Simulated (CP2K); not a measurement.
# CH5BFNSi (SMILES FC1NB[SiH2]1) at AM1

What is the vertical singlet–triplet gap of CH5BFNSi at AM1? 

The calculation is run with CP2K 2026.2.

1 further run of the same task is left out (it didn't finish).

## 1. The molecule

The species is CH5BFNSi (10 atoms), meant as a singlet with charge 0. As SMILES, `FC1NB[SiH2]1`. The coordinates come from a GFN2-xTB relaxation.

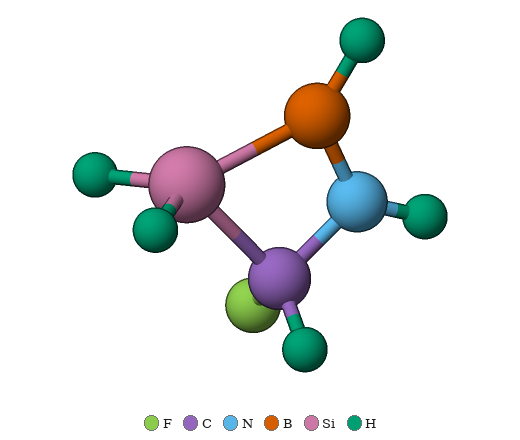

The structure, seen from a chosen angle (fluorine green, carbon purple, nitrogen blue, boron orange, silicon pink, hydrogen teal).

## 2. Energy and forces at AM1

File qs.inp:

```
&GLOBAL
    PROJECT qs
    RUN_TYPE ENERGY_FORCE
    PRINT_LEVEL MEDIUM
&END GLOBAL

&FORCE_EVAL
    METHOD Quickstep
    &DFT
        CHARGE 0
        MULTIPLICITY 1
        &QS
            METHOD AM1
            EPS_DEFAULT 1.0E-10
            &SE
                &COULOMB
                    CUTOFF [angstrom] 50
                    RC_RANGE [angstrom] 0
                &END COULOMB
                &EXCHANGE
                    CUTOFF [angstrom] 50
                    RC_RANGE [angstrom] 0
                &END EXCHANGE
            &END SE
        &END QS
        &POISSON
            PERIODIC NONE
            POISSON_SOLVER ANALYTIC
        &END POISSON
        &SCF
            SCF_GUESS ATOMIC
            EPS_SCF 1.0E-06
            MAX_SCF 150
            ADDED_MOS 8
            &DIAGONALIZATION
                ALGORITHM STANDARD
            &END DIAGONALIZATION
            &MIXING
                METHOD DIRECT_P_MIXING
                ALPHA 0.4
            &END MIXING
        &END SCF
        &PRINT
            &MOMENTS
                PERIODIC F
                REFERENCE COM
                MAX_MOMENT 1
            &END MOMENTS
            &MO ON
                ENERGIES T
                OCCUPATION_NUMBERS T
                NDIGITS 6
                &EACH
                    QS_SCF 0
                &END EACH
                ADD_LAST NUMERIC
            &END MO
            &HIRSHFELD OFF
            &END HIRSHFELD
        &END PRINT
    &END DFT
    &SUBSYS
        &CELL
            ABC [angstrom] 11.4 12.3 12.1
            PERIODIC NONE
        &END CELL
        &COORD
            F      0.210730    -0.626380     1.958670
            C      0.601390    -0.056360     0.750440
            N      0.458310    -1.011700    -0.316130
            B     -0.477550    -0.507580    -1.200970
            Si    -0.717660     1.111940    -0.105940
            H      1.642320     0.253070     0.908090
            H      0.981520    -1.877750    -0.288770
            H     -0.805800    -1.050760    -2.181080
            H     -1.805060     1.350560     0.848390
            H     -0.088210     2.414950    -0.372690
        &END COORD
        &TOPOLOGY
            &CENTER_COORDINATES
            &END CENTER_COORDINATES
        &END TOPOLOGY
    &END SUBSYS
    &PRINT
        &FORCES ON
        &END FORCES
    &END PRINT
&END FORCE_EVAL
```

Run with:

```bash
$ OMP_NUM_THREADS=1 cp2k.psmp qs.inp > qs.out
```

What it wrote (excerpt; [...] marks lines left out):

```text
CP2K| version string:                                       CP2K version 2026.2
[...]
 GLOBAL| Method name                                                        CP2K
[...]
 GLOBAL| Run type                                                   ENERGY_FORCE
[...]
                             - Atoms:                                         10
[...]
                             - Spherical basis functions:                     25
[...]
 Number of electrons:                                                         28
[...]
     1 P_Mix/Diag. 0.40E+00    0.0     0.76885616       -31.6528099855 -3.17E+01
[...]
    18 DIIS/Diag.  0.15E-06    0.0     0.00000071       -38.2885679442 -8.59E-12
  *** SCF run converged in    18 steps ***
  Core-core repulsion energy [eV]:                           1969.75636733266606
  Core Hamiltonian energy [eV]:                             -1669.99966257449046
  Two-electron integral energy [eV]:                        -2683.28324880893706
  Electronic energy [eV]:                                   -3011.64128697895876
  Total energy [eV]:                                        -1041.88491964629270
  Atomic reference energy [eV]:                              1040.22656970686239
  Heat of formation [kcal/mol]:                               -38.24246113020215
[...]
 SE_DIPOLE| Moment [Debye]         -0.59833238      -0.36285798       1.22200044
 SE_DIPOLE| Derivative [a.u.]       0.00000000       0.00000000       0.00000000
 ENERGY| Total FORCE_EVAL ( QS ) energy [hartree]            -38.288567944157904
 FORCES| Atomic forces [hartree/bohr]
 FORCES|   Atom     x               y               z               |f|
 FORCES|      1 -1.70671079E-03  6.01090754E-03  5.68126656E-03   8.44515606E-03
 FORCES|      2 -1.10158692E-02 -1.03018733E-02  2.79156031E-02   3.17294636E-02
 FORCES|      3  9.70613514E-04 -1.99571206E-02 -3.35532610E-02   3.90518896E-02
 FORCES|      4  1.77254527E-02  5.40021413E-03  3.09751438E-02   3.60945082E-02
 FORCES|      5  3.91920306E-03  5.40680404E-03  4.14676600E-03   7.86062025E-03
 FORCES|      6  1.62594767E-02  9.74309466E-03 -3.63078873E-03   1.92997695E-02
 FORCES|      7 -1.51193505E-02  1.75248177E-02 -5.49183479E-03   2.37881114E-02
 FORCES|      8 -5.51539600E-03 -5.93210204E-03 -1.38803789E-02   1.60709161E-02
 FORCES|      9 -2.16094222E-03 -3.02926578E-03 -6.53227871E-03   7.51776480E-03
 FORCES|     10 -3.35647737E-03 -4.86547637E-03 -5.63023734E-03   8.16323300E-03
 FORCES| Sum     3.53883589E-16 -7.07767178E-16  2.29677388E-15
 FORCES| Total atomic force                                       2.42926702E-15
[...]
```

Run time: 0.28 s. Hardware: 1 thread of Arm Neoverse V1, shared host.

## 3. The triplet, same level

File molecule.inp:

```
&GLOBAL
  PROJECT molecule
  RUN_TYPE ENERGY_FORCE
  PRINT_LEVEL MEDIUM
&END GLOBAL

&FORCE_EVAL
  METHOD Quickstep
  &DFT
    MULTIPLICITY 3
    LSD T
    &QS
      METHOD AM1
      EPS_DEFAULT 1.0E-10
      &SE
        &COULOMB
          CUTOFF [angstrom] 50
          RC_RANGE [angstrom] 0
        &END COULOMB
        &EXCHANGE
          CUTOFF [angstrom] 50
          RC_RANGE [angstrom] 0
        &END EXCHANGE
      &END SE
    &END QS
    &POISSON
      PERIODIC NONE
      POISSON_SOLVER ANALYTIC
    &END POISSON
    &SCF
      SCF_GUESS ATOMIC
      EPS_SCF 1.0E-06
      MAX_SCF 100
      ADDED_MOS 4
      &DIAGONALIZATION
        ALGORITHM STANDARD
      &END DIAGONALIZATION
      &MIXING
        METHOD DIRECT_P_MIXING
        ALPHA 0.4
      &END MIXING
    &END SCF
    &PRINT
      &MOMENTS
        PERIODIC F
        REFERENCE COM
        MAX_MOMENT 1
      &END MOMENTS
      &MO ON
        ENERGIES T
        OCCUPATION_NUMBERS T
        NDIGITS 6
        &EACH
          QS_SCF 0
        &END EACH
        ADD_LAST NUMERIC
      &END MO
      &HIRSHFELD OFF
      &END HIRSHFELD
    &END PRINT
  &END DFT
  &SUBSYS
    &CELL
      ABC 11.4 12.3 12.1
      PERIODIC NONE
    &END CELL
    &COORD
      F      0.210730    -0.626380     1.958670
      C      0.601390    -0.056360     0.750440
      N      0.458310    -1.011700    -0.316130
      B     -0.477550    -0.507580    -1.200970
      Si    -0.717660     1.111940    -0.105940
      H      1.642320     0.253070     0.908090
      H      0.981520    -1.877750    -0.288770
      H     -0.805800    -1.050760    -2.181080
      H     -1.805060     1.350560     0.848390
      H     -0.088210     2.414950    -0.372690
    &END COORD
    &TOPOLOGY
      &CENTER_COORDINATES
      &END CENTER_COORDINATES
    &END TOPOLOGY
  &END SUBSYS
  &PRINT
    &FORCES ON
    &END FORCES
  &END PRINT
&END FORCE_EVAL
```

Run with:

```bash
$ OMP_NUM_THREADS=1 cp2k.psmp molecule.inp > molecule.out
```

What it wrote (excerpt; [...] marks lines left out):

```text
CP2K| version string:                                       CP2K version 2026.2
[...]
 GLOBAL| Method name                                                        CP2K
[...]
 GLOBAL| Run type                                                   ENERGY_FORCE
[...]
                             - Atoms:                                         10
[...]
                             - Spherical basis functions:                     25
[...]
 Number of electrons:                                                         15
[...]
     1 P_Mix/Diag. 0.40E+00    0.0     0.48989458       -31.6528099855 -3.17E+01
[...]
    22 DIIS/Diag.  0.29E-06    0.0     0.00000040       -38.1810112482 -5.95E-12
  *** SCF run converged in    22 steps ***
  Core-core repulsion energy [eV]:                           1969.75636733266606
  Core Hamiltonian energy [eV]:                             -1669.21427201723873
  Two-electron integral energy [eV]:                        -2679.00049684121677
  Electronic energy [eV]:                                   -3008.71452043784757
  Total energy [eV]:                                        -1038.95815310518105
  Atomic reference energy [eV]:                              1040.22656970686239
  Heat of formation [kcal/mol]:                                29.25038403134963
[...]
 SE_DIPOLE| Moment [Debye]         -1.00948583       0.59007935       1.48095509
 SE_DIPOLE| Derivative [a.u.]       0.00000000       0.00000000       0.00000000
 ENERGY| Total FORCE_EVAL ( QS ) energy [hartree]            -38.181011248161589
[...]
```

Run time: 0.3 s. Hardware: 1 thread of Arm Neoverse V1, shared host.

## 4. What came out

At AM1:

```
                                          quantity           value
                             singlet: total energy    -38.28857 Eh
                            singlet: dipole moment          1.41 D
                              singlet: HOMO energy       -10.13 eV
                              singlet: LUMO energy         0.12 eV
                            singlet: HOMO–LUMO gap        10.24 eV
singlet: heat of formation at this unrelaxed shape  -38.2 kcal/mol
                 singlet: largest force on an atom      2.008 eV/Å
                             triplet: total energy    -38.18101 Eh
                            triplet: dipole moment          1.89 D
       triplet: HOMO energy (highest over α and β)        -7.52 eV
        triplet: LUMO energy (lowest over α and β)        -2.47 eV
triplet: heat of formation at this unrelaxed shape   29.3 kcal/mol
                 triplet: largest force on an atom      4.412 eV/Å
  vertical energy of the triplet above the singlet        2.927 eV
```

At this shape the triplet lies 2.93 eV (67 kcal/mol) above the singlet. The largest force (singlet) is 2.01 eV/Å: the shape isn't a stationary point for this species at this level.
